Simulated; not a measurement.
# Where Se sits on W(110)

Se atoms on one face of a W(110) slab of four planes, one for every four atoms of the outermost plane. The atoms were relaxed with PBE. Deeper planes are drawn paler.

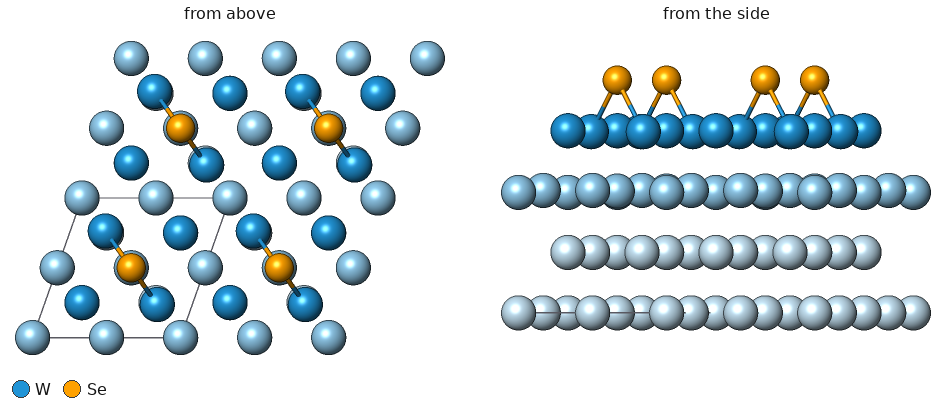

Each Se sits on a bridge between two atoms, 1.89 Å above the outermost plane of W, with Se–W distances of 2.53 Å. Whether another site would be lower in energy isn't told by this run.

The run (relaxation of atoms and DOS, PBE, W16Se, 17 atoms, k-mesh 6×6×1, cutoff 420 eV) took 5.3 min on 4 threads of Arm Neoverse V2, shared host.
